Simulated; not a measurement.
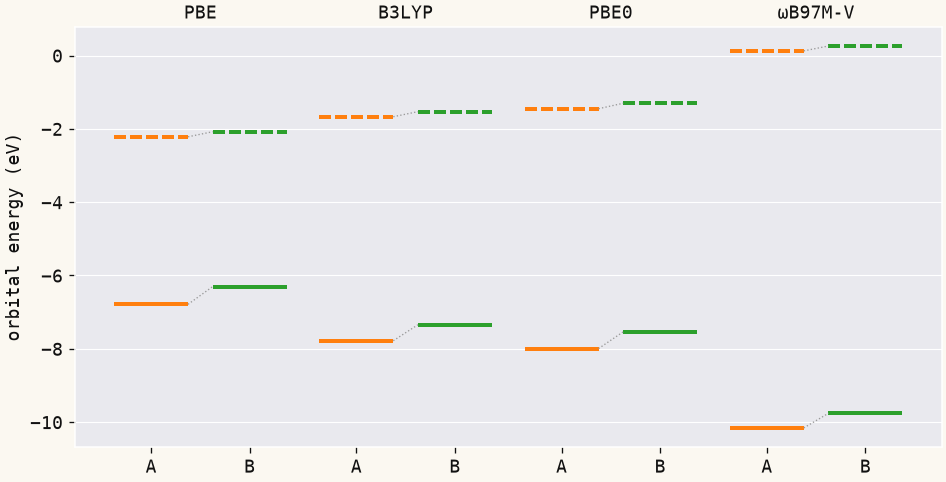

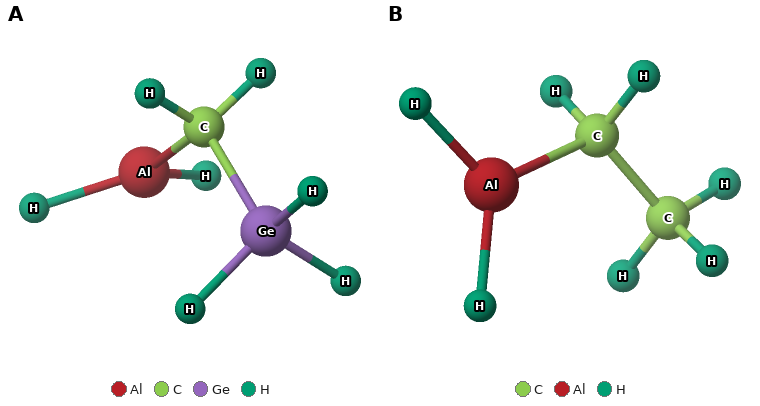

One change: A, CH₇AlGe (SMILES [AlH2][CH2][GeH3]), becomes B, C₂H₇Al (SMILES C[CH2][AlH2]). GeH₃ on C is replaced by CH₃. HOMO (solid) and LUMO (dashed) computed in def2-TZVPP at PBE0-D4/def2-TZVP geometries, both minima by their frequencies, gas phase. Empty levels above zero depend strongly on the basis.

What does the change do to HOMO and LUMO?

Answer. PBE: the HOMO rises by 0.48 eV, the LUMO rises by 0.14 eV, and the separation goes from 4.57 to 4.22 eV. B3LYP: the HOMO rises by 0.44 eV, the LUMO rises by 0.14 eV, and the separation goes from 6.11 to 5.81 eV. PBE0: the HOMO rises by 0.46 eV, the LUMO rises by 0.15 eV, and the separation goes from 6.54 to 6.24 eV. ωB97M-V: the HOMO rises by 0.40 eV, the LUMO rises by 0.13 eV, and the separation goes from 10.28 to 10.02 eV.

Do the functionals agree on the effect?

Answer. They agree on the direction for both levels; the HOMO shift lies between 0.40 and 0.48 eV and the LUMO shift between 0.13 and 0.15 eV, while the separations themselves differ by up to 5.8 eV between functionals.
